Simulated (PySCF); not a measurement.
The calculation's input:

```
{"job": {"kind": "uv", "xc": "PBE0", "basis": "def2-SVPD", "nstates": 6, "ntriplets": 2}, "charge": 0, "multiplicity": 1}
N      3.096365     0.547956     0.426917
C      2.115011    -0.016038     0.244751
C      0.903019    -0.701369     0.021830
F      0.999308    -2.045500    -0.177934
C     -0.281394    -0.108388    -0.000481
C     -1.137323     1.075622     0.102149
C     -1.709658    -0.092151    -0.133944
F     -2.791043    -0.778979    -0.341578
H     -1.180723     2.124842     0.260348
```

Launched as:

```sh
OMP_NUM_THREADS=1 python probes_run.py task.json out
```

Geometry: GFN2-xTB.

Theory: PBE0/def2-SVPD, SCF density, gas phase in PySCF 2.14.0.

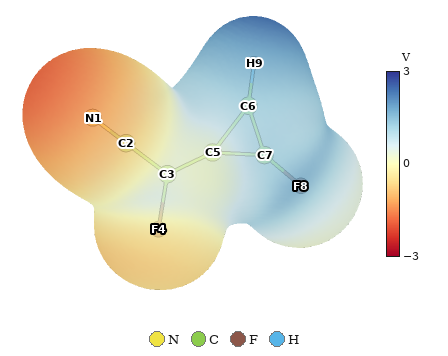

C5HF2N. The electrostatic potential painted on the density surface at 0.002 e/bohr³, seen at a tilt; red is negative and blue positive.

> Where is the surface potential most negative and most positive?

The most negative region (about −1.8 V) lies over N1, the most positive (about +2.4 V) over H9. N1 is a likely acceptor of a hydrogen bond.

> How polar is the molecule by this calculation?

Its dipole moment is 5.40 D.

Cost: the TDDFT PBE0/def2-SVPD run behind this (9 atoms in its input) took 21 s on one thread of Arm Neoverse V2, with a peak memory of 0.72 GiB. The host was shared, so the time is rough.
